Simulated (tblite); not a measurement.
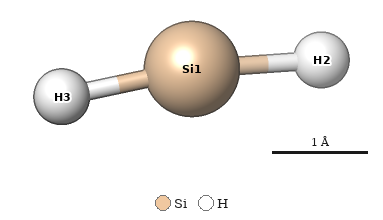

**Figure 1.** The input geometry (ball-and-stick view, seen at a tilt; atoms are numbered from 1 in the order of the input). Bond lengths as drawn: H–Si 1.41 to 1.42 Å.

# Geometry relaxation, with input and output: SiH$_{2}$

- system: SiH$_{2}$, multiplicity 3
- method: GFN2-xTB geometry optimisation, gas phase (tblite 0.8.0)

The input
```
{"job": {"kind": "relax", "xc": "GFN2-xTB", "basis": "xTB"}, "charge": 0, "multiplicity": 3}
Si    -0.454666    -0.390037     0.380260
H     -0.550583     0.637794     1.347808
H     -0.297080    -1.255045    -0.738232
```

The first line tells a small driver script what to run in tblite; the rest is the geometry in Å.

Run as:
```bash
OMP_NUM_THREADS=1 python <driver script> task.json out
```

Output
```
step      E/eV     max force
  0     -70.55093    0.729
  1     -70.56648    0.777
  2     -70.73882    2.246
  3     -70.88847    2.313
  4     -70.92442    1.145
  5     -70.95890    0.941
  6     -70.96700    0.647
  7     -70.97267    0.282
  8     -70.97501    0.226
  9     -70.97713    0.117
 10     -70.97754    0.054
 11     -70.97759    0.010
 12     -70.97760    0.001
```

Trajectory as extended XYZ (Å, eV, eV/Å), 13 frames, from step=0 to step=12
```
3
Properties=species:S:1:pos:R:3:forces:R:3 step=0 energy=-70.55093
Si   -0.4547   -0.3900    0.3803   -0.1680  -0.6430   0.2990
H    -0.5506    0.6378    1.3478    0.1240   0.0520  -0.4600
H    -0.2971   -1.2550   -0.7382    0.0450   0.5910   0.1610
3
Properties=species:S:1:pos:R:3:forces:R:3 step=1 energy=-70.56648
Si   -0.4571   -0.3992    0.3845   -0.2070  -0.5590   0.4980
H    -0.5488    0.6385    1.3412    0.1270   0.0980  -0.4480
H    -0.2964   -1.2466   -0.7359    0.0790   0.4610  -0.0500
3
Properties=species:S:1:pos:R:3:forces:R:3 step=2 energy=-70.73882
Si   -0.4948   -0.5205    0.4644   -0.5340   0.1120   2.1790
H    -0.5235    0.6535    1.2497    0.1110   0.4520  -0.1810
H    -0.2840   -1.1403   -0.7243    0.4230  -0.5640  -1.9980
3
Properties=species:S:1:pos:R:3:forces:R:3 step=3 energy=-70.88847
Si   -0.5335   -0.6365    0.5512   -0.4730   0.5630   2.1930
H    -0.4990    0.6697    1.1621    0.0320  -0.0540  -0.1570
H    -0.2698   -1.0405   -0.7235    0.4410  -0.5100  -2.0350
3
Properties=species:S:1:pos:R:3:forces:R:3 step=4 energy=-70.92442
Si   -0.5731   -0.7469    0.6447    0.0090   1.0090   0.5420
H    -0.4753    0.6774    1.0724   -0.1060  -0.6910   0.0230
H    -0.2540   -0.9377   -0.7273    0.0970  -0.3180  -0.5650
3
Properties=species:S:1:pos:R:3:forces:R:3 step=5 energy=-70.95890
Si   -0.5549   -0.6863    0.6077   -0.1700   0.3040   0.8460
H    -0.4874    0.6655    1.1137   -0.0170  -0.0460   0.0410
H    -0.2600   -0.9866   -0.7316    0.1870  -0.2570  -0.8860
3
Properties=species:S:1:pos:R:3:forces:R:3 step=6 energy=-70.96700
Si   -0.5558   -0.6827    0.6132   -0.1160   0.0560   0.4920
H    -0.4880    0.6612    1.1133   -0.0080   0.1390   0.1120
H    -0.2585   -0.9858   -0.7367    0.1240  -0.1950  -0.6040
3
Properties=species:S:1:pos:R:3:forces:R:3 step=7 energy=-70.97267
Si   -0.5578   -0.6828    0.6210   -0.0420  -0.1080   0.1030
H    -0.4884    0.6594    1.1140   -0.0050   0.2270   0.1480
H    -0.2561   -0.9839   -0.7452    0.0460  -0.1190  -0.2510
3
Properties=species:S:1:pos:R:3:forces:R:3 step=8 energy=-70.97501
Si   -0.5578   -0.6815    0.6217   -0.0100  -0.1160  -0.0280
H    -0.4895    0.6611    1.1194   -0.0040   0.1890   0.1240
H    -0.2550   -0.9869   -0.7512    0.0130  -0.0730  -0.0950
3
Properties=species:S:1:pos:R:3:forces:R:3 step=9 energy=-70.97713
Si   -0.5560   -0.6767    0.6175    0.0130  -0.0720  -0.0920
H    -0.4920    0.6655    1.1317   -0.0010   0.0830   0.0530
H    -0.2543   -0.9961   -0.7594   -0.0110  -0.0110   0.0390
3
Properties=species:S:1:pos:R:3:forces:R:3 step=10 energy=-70.97754
Si   -0.5547   -0.6743    0.6138    0.0090  -0.0240  -0.0480
H    -0.4931    0.6679    1.1375    0.0000   0.0190   0.0120
H    -0.2545   -1.0009   -0.7614   -0.0090   0.0040   0.0360
3
Properties=species:S:1:pos:R:3:forces:R:3 step=11 energy=-70.97759
Si   -0.5543   -0.6736    0.6122    0.0020  -0.0020  -0.0090
H    -0.4933    0.6685    1.1388    0.0000  -0.0010   0.0000
H    -0.2548   -1.0022   -0.7611   -0.0020   0.0020   0.0090
3
Properties=species:S:1:pos:R:3:forces:R:3 step=12 energy=-70.97760
Si   -0.5542   -0.6736    0.6120    0.0000   0.0000   0.0000
H    -0.4933    0.6685    1.1387    0.0000  -0.0010   0.0000
H    -0.2548   -1.0022   -0.7609    0.0000   0.0000   0.0010
```

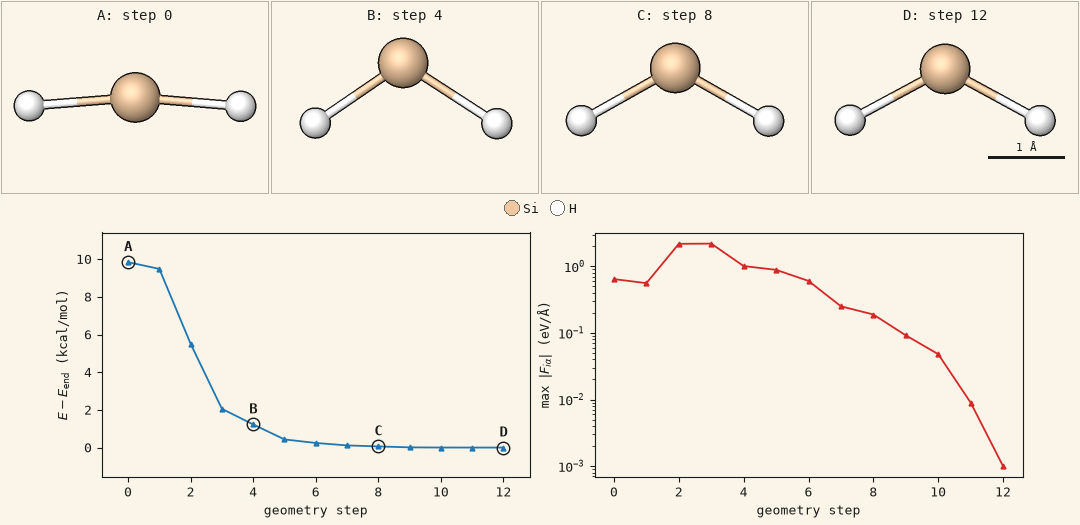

**Figure 2.** Frames of the relaxation (ball-and-stick view, seen on its broad side) above the curves, on which the letters mark them (steps are counted from 0).

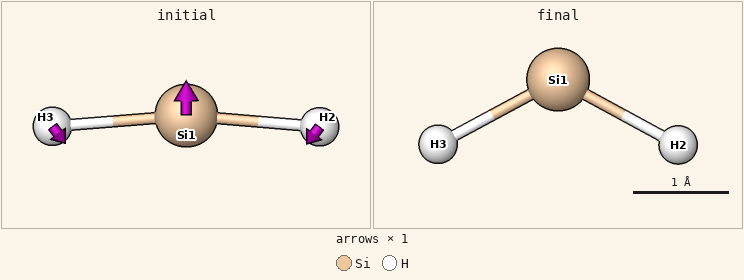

**Figure 3.** Before (left) and after (right) the relaxation, at one scale (ball-and-stick view, seen on its broad side). The pink arrows give the displacements, at true length. Over 12 geometry steps the energy falls by 9.84 kcal/mol. The largest force component goes from 0.64 to 0.001 eV/Å. The atom that moves furthest after the best rigid fit is Si1 (0.38 Å). Largest moves by element: Si 0.38 Å, H 0.24 Å. Distances before and after: Si1–H2 1.415 → 1.443 Å, Si1–H3 1.423 → 1.443 Å. Among the angles that change: H2–Si1–H3 170.7° → 123.4°. (Atoms are counted from 1 in the order of the input.)

Summary

```tsv
quantity	value
outcome	converged
total energy	−70.9776 eV
hardware	1 CPU thread, shared host
peak memory	0.18 GiB
```

The GFN2-xTB geometry optimisation behind this (3 atoms in its input) took 0.1 s of wall time on one thread of Arm Neoverse V1. The machine was shared with other jobs.
